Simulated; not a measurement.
# Cr wire along [111], 3 atoms a period: bands by functional and under strain, part 2 of 4

Wanted: the relaxed geometry and the bands of the Cr wire along [111], 3 atoms a period.

DFT PBE, plane waves, PAW; relaxation of a wire's period (the session's first sound run).

So far: Starting point; Relaxing the period.

### 2. Relaxing the period (continued)

Site moment by atom:

```csv
atom,site moment (μB)
Cr1,-0.66
Cr2,-0.66
Cr3,2.12
```

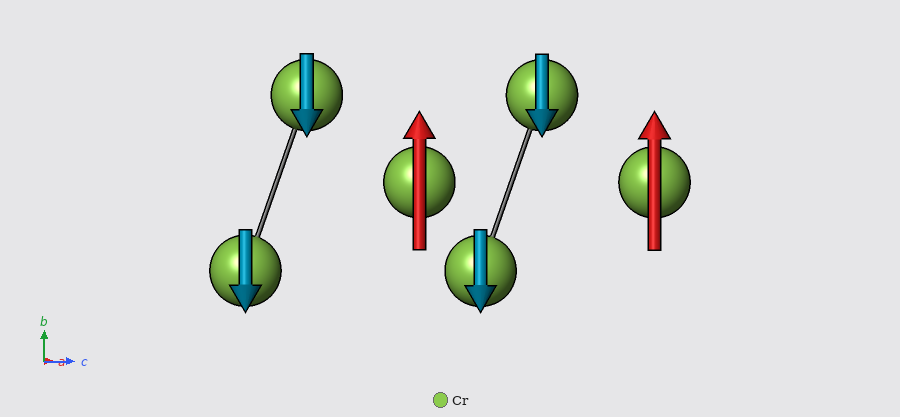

Site moment as arrows, the longest 2.12 μB. Up and down stand for the sign. Arrows give size and sign along the axis of quantisation, drawn up and down the page. Each arrow also spans its atom, so small moments look longer than they are. The two directions have two colours. 1×1×2 cells are drawn.

The cell's length comes to 2.500 Å with an absolute moment of 4.76 μB a cell.

### 3. The wire at its relaxed period

This step: DFT PBE, plane waves, PAW; channels and complex bands of a perfect wire.

At the relaxed period the Bloch states of the perfect wire are found at each energy: those that move forward count the open channels, and those that decay describe how a disturbance dies away inside the wire itself. An energy step of 0.035 eV is under the 0.039 eV that the program asks for its thermal average at 300 K.

Input file input.yaml:

```yaml
crystal:
  lattice:
    - [8.815, 0.0, 0.0]
    - [0.0, 9.127, 0.0]
    - [0.0, 0.0, 2.4999174772]
  atoms:
    - { symbol: Cr, position: [0.389293868, 0.398664225, 0.036090485], spin: -0.66 }
    - { symbol: Cr, position: [0.389293868, 0.601335775, 0.297242849], spin: -0.66 }
    - { symbol: Cr, position: [0.607147299, 0.5, 0.666666667], spin: 2.12 }
magnetization:
  spin_polarized: true
kpoints:
  mp_grid: { grid: [1, 1, 33] }
  band_path: { path: ["Γ", Z], npoints: 50 }
scf:
  occupations: { method: fermi_dirac, width: 0.05 }
hamiltonian:
  xc: pbe
output:
  transmission:
    e_range: [-2, 2]
    de: 0.035
    kmesh: [1, 1]
    reduced_basis: true
    leads: [[0, 0]]
  dos: { e_range: [-5, 4] }
  write_potential: true
  write_density: true
  volumetric_format: npy
  elf: true
```

The run is started by

```sh
$ dft run input.yaml --threads 8 --pin off --max-ram 16384MiB --backend cpu --events-out ev --progress --plain --runs-dir out
```

Numbers of over 12 decimals in the logs are rounded to 6 here.

The program printed:

```text
[...]
Crystal: 3 atoms, lattice volume = 201.130 Å³
Basis set: ecut = 420 eV, 3943 PW (Γ)
Bands: 28, of which v1, the nominal top of the filled ones, is band 21 counted from 1 (20 counted from 0)
Symmetry: 2 space group operations
[...]
k-points: 17 of 33
[...]
Starting moments: Σ|m| = 3.44 μB on 3 of 3 sites
[...]
SCF iter   1: F=—  HF=-10131.533417 eV  |F-HF|=—  |Δ(HF+E_count)|=         —  Δρ=3.73e-2 (↑3.49e-2 ↓3.73e-2)  dr2=1.31e1  dr2_m=3.24e-1  M=1.047 μB ∫|m|=2.339 μB  β_m=0.30  ethr=3.10e-3  ⟨swp⟩=7.9  Hψ=4504  notcnv=0
[...]
SCF iter  13: F=-10126.297235 eV  HF=-10126.297235 eV  |F-HF|=1.23e-8  |Δ(HF+E_count)|=   7.93e-9  Δρ=1.19e-6 (↑1.17e-6 ↓1.19e-6)  dr2=1.52e-8  dr2_m=7.41e-10  M=0.797 μB ∫|m|=4.764 μB  ethr=1.10e-10  ⟨swp⟩=3.8  Hψ=4019  notcnv=0
SCF 1 converged in 13 iterations: F = -10126.297235 eV  dr2 = 1.52e-8
[...]
transmission: 8 of 48 steps passed
transmission: 12 of 48 steps passed
[...]
transmission: 48 of 48 steps passed
WARN: The output density's exchange-correlation potential varies sharply where the density is thin. Do not read a vacuum level from v_tot or v_xc, or from such a field of the output density. On a cell that repeats whose density bears no net charge and no dipole along the vacuum's axis use v_es (v_loc + v_h of the components); under efield.dipole_correction with no amplitude use v_es + v_field, which holds any externa [...]
NSCF: frozen V_eff on 51 k-points
SCF converged after 13 iterations
Magnetization: 0.7971 μB (21.3985 up, 20.6015 down)
Absolute magnetization: 4.7607 μB (∫|ρ↑−ρ↓|, with the PAW one-centre terms)
[...]
Per-site moments (μB) at R_I (Å): [(-0.656948, 0.809165), (-0.656948, 0.809165), (2.120429, 0.958224)]
Free energy (F): -10126.297235 eV
[...]
Internal energy: -10126.272184 eV  (E = F + TS)
E sigma→0 (E₀):  -10126.284710 eV
Entropy (-TS):   -0.025052 eV (-8.351 meV/atom)
Fermi energy:    0.293392 eV
[...]
--- Band table (eV; the first three rows and the last of 34) ---
  k-point 0 ↑: bands = [... 17 lower, -1.1068, -0.9667, -0.3155, 0.0229, 0.1065, 0.2883, 0.8848, 1.1497, ... 3 higher]
  k-point 1 ↑: bands = [... 17 lower, -1.1086, -0.9632, -0.3236, -0.0552, 0.0980, 0.3713, 0.8742, 1.1457, ... 3 higher]
  k-point 2 ↑: bands = [... 17 lower, -1.1138, -0.9523, -0.3605, -0.1672, 0.0639, 0.5209, 0.8511, 1.1212, ... 3 higher]
  k-point 16 ↓: bands = [... 17 lower, -0.8092, -0.2012, 0.3692, 1.1531, 1.4643, 1.5151, 1.9691, 2.2879, ... 3 higher]
--- Transmission ---
  basis      : 707 plane waves across, 4 finite elements along
  points     : 1, standing for a mesh of 1 x 1
  filling    : by the input's occupations and mesh, since the crystals that have channels conduct as metals do. If one of these is a semiconductor, that mesh has misplaced its level
  energies   : 115 from -2.000000 to 1.990000 eV about the Fermi level, 0.035000 eV apart; the leads are filled to 0.000000 eV, and channels, transmission and decay are at -0.005000 eV
  crystal 0  : Cr3, at the sites [0, 0], period 2.4999 Å: whole cells are its period
    offset         : up to 0.0000 Å between an atom of the period and one for which it stands
    filled         : 1.9 meV under the level at which it is neutral
    channels       : 3.000000e0 up, 2.000000e0 down
    conductance    : 2.4458e14 S/m² at 300 K; may be off by some 0.1 % by where its bands' edges are placed, 0.5 % from the distance to neutral
```

Run time: 98 s. Hardware: 8 threads of Arm Neoverse V2, shared host; peak memory 1.8 GiB.

This step gave:

* total moment: 0.7971 μB
* channels at the energy nearest the Fermi level, spin up: 3
* channels at the energy nearest the Fermi level, spin down: 2
* conductance of the lead as this run defines it: 2.540 G₀
* band gap: 0 eV

Table of open channels of the lead by energy, zero at the Fermi level:

```csv
energy (eV),spin up,spin down
-2.000,3,4
-1.790,3,1
-1.615,5,3
-1.405,1,2
-1.195,5,2
-0.985,3,2
-0.810,5,2
-0.600,4,7
-0.390,2,4
-0.215,3,3
-0.005,3,2
0.205,3,2
0.415,4,2
0.590,6,4
0.800,4,5
1.010,3,3
1.185,2,2
1.395,4,3
1.605,3,6
1.815,3,5
```

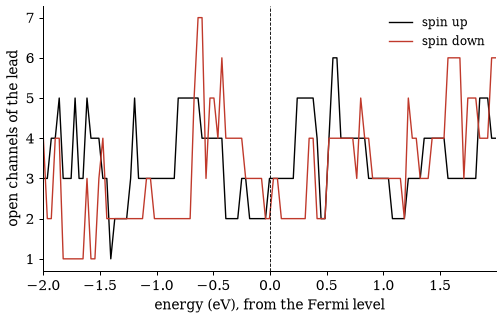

Open channels of the lead, plotted against energy.

Spin up; the slowest values at each energy, most degenerate partners merged, listed up to 1.5 1/Å. Im kz of the slowest decaying states against energy, zero at the Fermi level:

```csv
energy (eV),decay 1 (Å⁻¹),decay 2 (Å⁻¹),decay 3 (Å⁻¹),decay 4 (Å⁻¹)
-2.000,0.227,0.271,0.439,0.538
-1.510,0.0498,0.187,0.332,0.475
-0.985,0.130,0.275,0.366,0.567
-0.495,0.175,0.307,0.366,0.597
-0.005,0.131,0.293,0.305,0.358
0.485,0.0645,0.0788,0.107,0.269
1.010,0.192,0.229,0.283,0.302
1.500,0.207,0.254,0.301,0.369
```

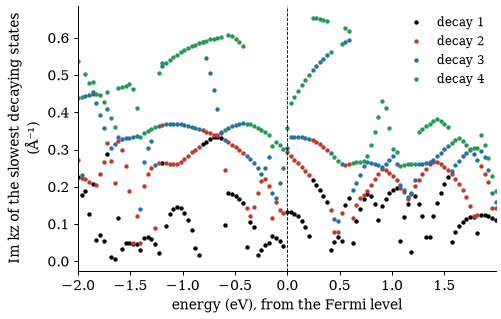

Im kz of the slowest decaying states, plotted against energy.

Spin down; the slowest values at each energy, most degenerate partners merged, listed up to 1.5 1/Å. Table of Im kz of the slowest decaying states by energy, zero at the Fermi level:

```csv
energy (eV),decay 1 (Å⁻¹),decay 2 (Å⁻¹),decay 3 (Å⁻¹),decay 4 (Å⁻¹)
-2.000,0.178,0.515,0.619,0.649
-1.510,0.0827,0.276,0.457,0.550
-0.985,0.0359,0.183,0.222,0.331
-0.495,0.0278,0.456,0.483,0.665
-0.005,0.0131,0.171,0.232,0.393
0.485,0.0357,0.307,0.341,0.376
1.010,0.126,0.139,0.184,0.332
1.500,0.0658,0.108,0.304,0.422
```

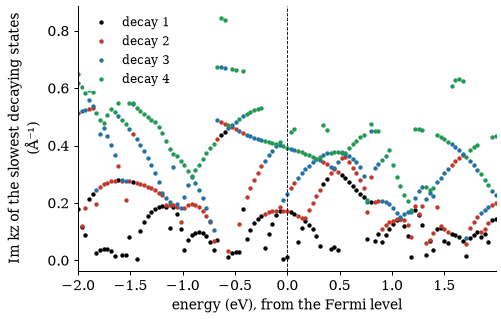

Im kz of the slowest decaying states, plotted against energy.

The electronic bands at the labelled points (eV, zero at the Fermi level):

```csv
point,up 20,up 21,up 22,up 23,down 19,down 20,down 21,down 22
Γ,-0.61,-0.27,-0.19,-0.01,-0.69,-0.23,-0.04,0.01
Z,-0.47,0.41,0.62,1.07,-0.49,0.08,0.87,1.17
```

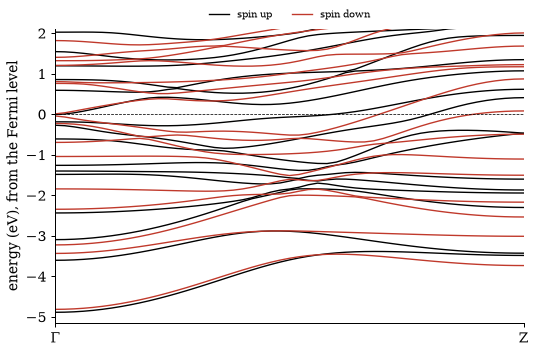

Electronic bands along the path; the two colours are the two spins.

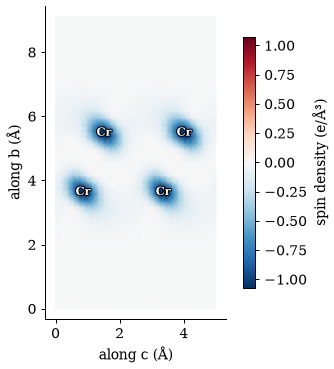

Spin density in the cb plane at fractional x = 0.389, with atoms of Cr within 0.2 Å of it. The map starts off the cell's origin, so that atoms lie inside it.

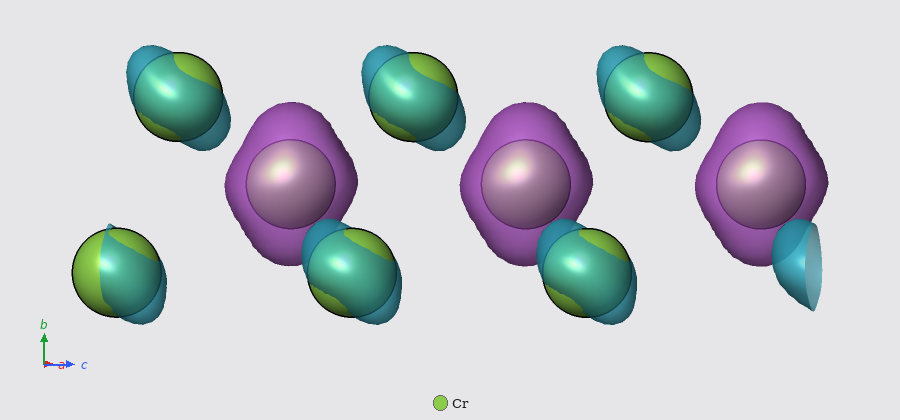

Surfaces of spin density = ±0.33 e/Å³, which hold about 50 % of the integral of its size. The two colours are the two signs. 1×1×3 cells are drawn.

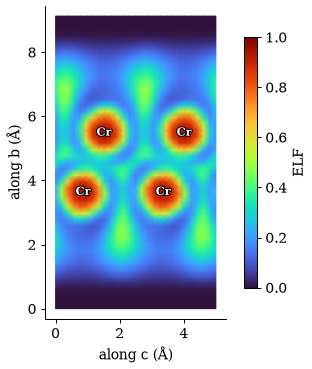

ELF in the cb plane at fractional x = 0.389, with atoms of Cr within 0.2 Å of it. It is the smooth field of the valence electrons, not physical close to the nuclei. The map starts off the cell's origin, so that atoms lie inside it.

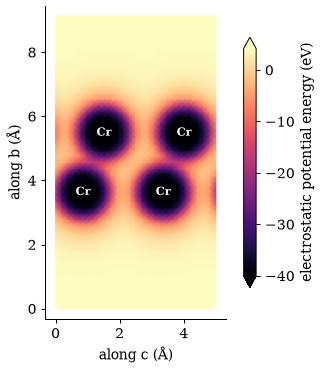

Electrostatic potential energy in the cb plane at fractional x = 0.389, with atoms of Cr within 0.2 Å of it. With pseudopotentials it is smooth inside the atoms' cores, unlike the true potential. The map starts off the cell's origin, so that atoms lie inside it.

By hand: the program gives 2.4458 × 10^14 S/m² over the cell's cross-section of 80.45 Å² = 8.045 × 10^-19 m², so one cell conducts 1.968 × 10^-4 S. Divided by G0 = 2e²/h = 7.748 × 10^-5 S this is 2.54 G0, a resistance of 5.08 kΩ.

At the computed energy nearest the Fermi level there are 3 spin-up and 2 spin-down channels, and the thermal average gives 2.54 G₀.

### 4. Levels at the same atoms, level LDA, cutoff 420 eV

This step: DFT LDA, plane waves, PAW; bands of a perfect wire at the PBE geometry.

The atoms stay at the PBE geometry and the functional changes. At fixed atoms LDA and the gradient-corrected functionals usually give like bands; this run checks that. Against the first PBE run of this kind, the mesh along the wire has 25 points against 33.

input.yaml, the sections that differ from step 3:

```yaml
kpoints:
  mp_grid: { grid: [1, 1, 25] }
  band_path: { path: ["Γ", Z], npoints: 50 }
hamiltonian:
  xc: lda
# crystal, magnetization, scf: as in step 3
# output: removed
```

The program printed:

```text
[...]
Crystal: 3 atoms, lattice volume = 201.130 Å³
Basis set: ecut = 420 eV, 3943 PW (Γ)
Bands: 28, of which v1, the nominal top of the filled ones, is band 21 counted from 1 (20 counted from 0)
Symmetry: 2 space group operations
[...]
k-points: 13 of 25
[...]
Starting moments: Σ|m| = 3.44 μB on 3 of 3 sites
[...]
SCF iter   1: F=—  HF=-9967.240707 eV  |F-HF|=—  |Δ(HF+E_count)|=         —  Δρ=4.06e-2 (↑3.97e-2 ↓4.06e-2)  dr2=1.43e1  dr2_m=5.96e-1  M=0.973 μB ∫|m|=1.900 μB  β_m=0.30  ethr=3.10e-3  ⟨swp⟩=7.8  Hψ=3478  notcnv=0
[...]
SCF iter  12: F=-9961.051580 eV  HF=-9961.051580 eV  |F-HF|=1.72e-8  |Δ(HF+E_count)|=   6.06e-8  Δρ=2.58e-6 (↑2.58e-6 ↓1.44e-6)  dr2=2.49e-8  dr2_m=3.73e-9  M=0.952 μB ∫|m|=3.860 μB  ethr=1.38e-10  ⟨swp⟩=4.1  Hψ=2601  notcnv=0
SCF 1 converged in 12 iterations: F = -9961.051580 eV  dr2 = 2.49e-8
[...]
SCF converged after 12 iterations
Magnetization: 0.9519 μB (21.4759 up, 20.5241 down)
Absolute magnetization: 3.8562 μB (∫|ρ↑−ρ↓|, with the PAW one-centre terms)
[...]
Per-site moments (μB) at R_I (Å): [(-0.496905, 0.809165), (-0.496905, 0.809165), (1.845211, 0.958224)]
Free energy (F): -9961.051580 eV
[...]
Internal energy: -9961.022610 eV  (E = F + TS)
E sigma→0 (E₀):  -9961.037095 eV
Entropy (-TS):   -0.028970 eV (-9.657 meV/atom)
Fermi energy:    -0.018824 eV
[...]
--- Band table (eV; the first three rows and the last of 26) ---
  k-point 0 ↑: bands = [... 17 lower, -1.3979, -1.2582, -0.5770, -0.3131, -0.1868, 0.0046, 0.6091, 0.6780, ... 3 higher]
  k-point 1 ↑: bands = [... 17 lower, -1.4002, -1.2459, -0.5850, -0.4205, -0.2013, 0.1170, 0.5266, 0.7196, ... 3 higher]
  k-point 2 ↑: bands = [... 17 lower, -1.4084, -1.2121, -0.6510, -0.5550, -0.2420, 0.2955, 0.4181, 0.7058, ... 3 higher]
  k-point 12 ↓: bands = [... 17 lower, -1.1472, -0.4120, 0.1286, 0.8655, 1.0604, 1.0705, 1.7058, 1.8641, ... 3 higher]
```

Elapsed: 5.3 s, on 8 threads; peak memory 0.73 GiB; 39 s of CPU time.

Numbers from this step:

```
energy at zero smearing : -9961.0371 eV
total moment            : 0.9519 μB
absolute moment         : 3.856 μB
```

Electronic bands along the path, in eV, zero at the Fermi level:

```csv
point,up 20,up 21,up 22,up 23,down 19,down 20,down 21,down 22
Γ,-0.56,-0.29,-0.17,0.02,-0.71,-0.08,-0.08,0.01
Z,-0.30,0.30,0.59,0.91,-0.39,0.16,0.91,1.08
```

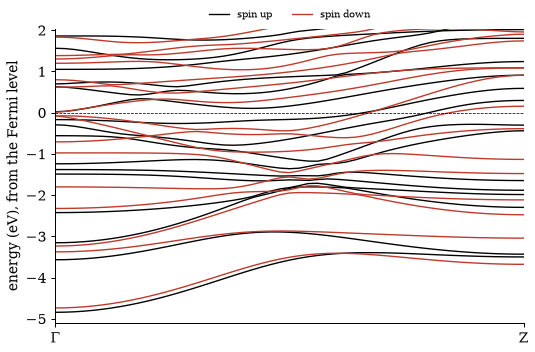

Electronic bands along the path; the two colours are the two spins.

Site moment by atom:

```csv
atom,site moment (μB)
Cr1,-0.50
Cr2,-0.50
Cr3,1.85
```

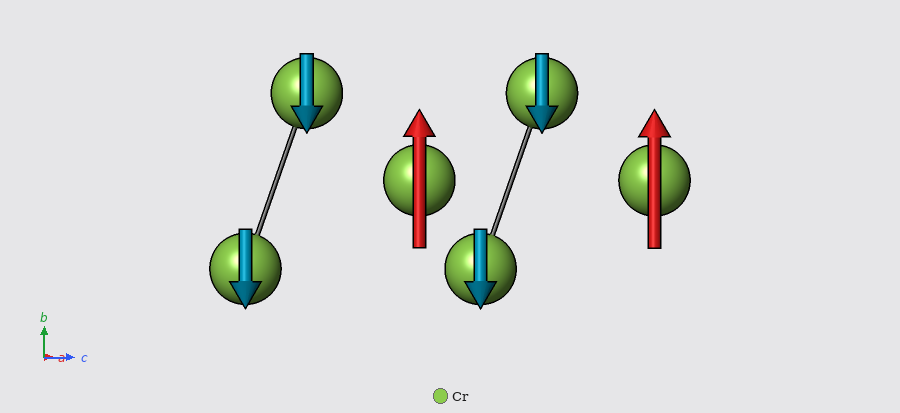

Site moment as arrows, the longest 1.85 μB. Up and down stand for the sign. Arrows give size and sign along the axis of quantisation, drawn up and down the page. Each arrow also spans its atom, so small moments look longer than they are. The two directions have two colours. 1×1×2 cells are drawn.

Bands cross the Fermi level, as under PBE at the relaxed period, with an absolute moment of 3.86 μB a cell.

### 5. Levels at the same atoms, level PBEsol, cutoff 420 eV

This step: DFT PBEsol, plane waves, PAW; bands of a perfect wire at the PBE geometry.

The atoms stay at the PBE geometry and the functional changes. At fixed atoms LDA and the gradient-corrected functionals usually give like bands; this run checks that. Against the first PBE run of this kind, the mesh along the wire has 25 points against 33.

Changes to input.yaml since step 4:

```diff
@@ -17,2 +17,2 @@
 hamiltonian:
-  xc: lda
+  xc: pbesol
```

The program printed:

```text
[...]
Crystal: 3 atoms, lattice volume = 201.130 Å³
Basis set: ecut = 420 eV, 3943 PW (Γ)
Bands: 28, of which v1, the nominal top of the filled ones, is band 21 counted from 1 (20 counted from 0)
Symmetry: 2 space group operations
[...]
k-points: 13 of 25
[...]
Starting moments: Σ|m| = 3.44 μB on 3 of 3 sites
[...]
k-point 0 ↑: bands = [... 17 lower, -1.1942, -1.0382, -0.3890, -0.0648, 0.0221, 0.2080, 0.7863, 1.0573, ... 3 higher]
  k-point 1 ↑: bands = [... 17 lower, -1.1969, -1.0325, -0.4050, -0.1794, 0.0019, 0.3371, 0.7702, 1.0472, ... 3 higher]
  k-point 2 ↑: bands = [... 17 lower, -1.2028, -1.0147, -0.4863, -0.3098, -0.0508, 0.5370, 0.7425, 0.9899, ... 3 higher]
  k-point 12 ↓: bands = [... 17 lower, -0.8699, -0.2615, 0.2904, 1.0683, 1.3594, 1.4293, 1.9149, 2.1970, ... 3 higher]
[key lines of the parts left out:]
SCF converged after 13 iterations
Magnetization: 0.8318 μB (21.4159 up, 20.5841 down)
Free energy (F): -10039.901811 eV
Fermi energy:    0.212046 eV
```

The job ended after 5.7 s (8 threads; peak memory 0.73 GiB; 41 s of CPU time).

Electronic bands along the path, in eV, zero at the Fermi level:

```csv
point,up 20,up 21,up 22,up 23,down 19,down 20,down 21,down 22
Γ,-0.60,-0.28,-0.19,0.00,-0.70,-0.20,-0.03,0.02
Z,-0.44,0.38,0.60,1.04,-0.47,0.09,0.88,1.15
```

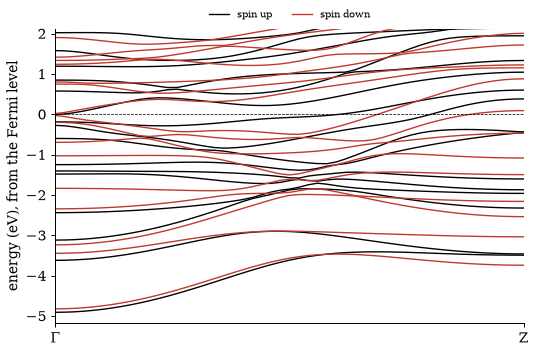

Electronic bands along the path; the two colours are the two spins.

Bands cross the Fermi level, as under PBE at the relaxed period, with an absolute moment of 4.67 μB a cell.

For the absolute moment, step 4 gave 3.86 μB; this run, with PBEsol PBE, gives 4.67 μB (+21 %).

### 6. Another level of theory, level r2SCAN, cutoff 500 eV

This step: DFT r2SCAN, plane waves, PAW; bands of a perfect wire at the PBE geometry.

The atoms stay at the PBE geometry and the functional changes. r2SCAN also reads the kinetic-energy density; it often gives larger moments and wider gaps than PBE, at a higher cost. Against the first PBE run of this kind, the cutoff is 500 eV against 420 and the mesh along the wire has 25 points against 33.

Changes to input.yaml since step 5:

```diff
@@ -17,2 +17,2 @@
 hamiltonian:
-  xc: pbesol
+  xc: r2scan
```

The program printed:

```text
[...]
Crystal: 3 atoms, lattice volume = 201.130 Å³
Basis set: ecut = 500 eV, 5141 PW (Γ), exchange–correlation on 288×288×80 points (64 copies of the dense FFT grid, shifted against one another)
Bands: 28, of which v1, the nominal top of the filled ones, is band 21 counted from 1 (20 counted from 0)
Symmetry: 2 space group operations
[...]
k-points: 13 of 25
[...]
k-point 0 ↑: bands = [... 17 lower, -1.2886, -0.7887, -0.3386, -0.0803, 0.1392, 0.3371, 0.6961, 1.6862, ... 3 higher]
  k-point 1 ↑: bands = [... 17 lower, -1.2995, -0.7923, -0.4189, -0.0559, -0.0078, 0.5019, 0.7558, 1.6716, ... 3 higher]
  k-point 2 ↑: bands = [... 17 lower, -1.3219, -0.8009, -0.5553, -0.2617, 0.0348, 0.7411, 0.9038, 1.6022, ... 3 higher]
  k-point 12 ↓: bands = [... 17 lower, -0.6490, -0.5451, 0.0570, 1.1633, 1.5767, 2.1732, 2.2640, 2.5606, ... 3 higher]
[key lines of the parts left out:]
SCF converged after 15 iterations
Magnetization: 0.4633 μB (21.2317 up, 20.7683 down)
Free energy (F): -10140.577902 eV
Fermi energy:    0.435800 eV
```

Run time: 58 s. Hardware: 8 threads; peak memory 1.2 GiB; 7.4 min of CPU time.

Electronic bands along the path, in eV, zero at the Fermi level:

```csv
point,up 21,up 22,up 23,up 24,down 20,down 21,down 22,down 23
Γ,-0.52,-0.30,-0.10,0.26,-0.69,-0.44,0.16,0.78
Z,0.62,0.62,1.61,1.83,-0.37,0.76,1.14,1.74
```

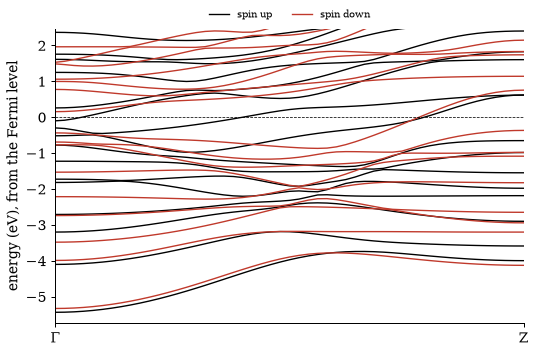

Electronic bands along the path; the two colours are the two spins.

Bands cross the Fermi level, as under PBE at the relaxed period, with an absolute moment of 7.11 μB a cell.

For the absolute moment, step 4 gave 3.86 μB; this run, with r2SCAN PBE and cutoff 500 eV, gives 7.11 μB (+84 %).

[end of part 2 of 4]

[Logs are printed without paths, hosts, clocks, repeated set-up lines and the standing remarks that a program may print on its own settings, such as how far it seeks lower states.]

[Hosts, paths, dates, database ids (printed as entryN), source tags and the programs' standing remarks are cut or masked in the printed files.]
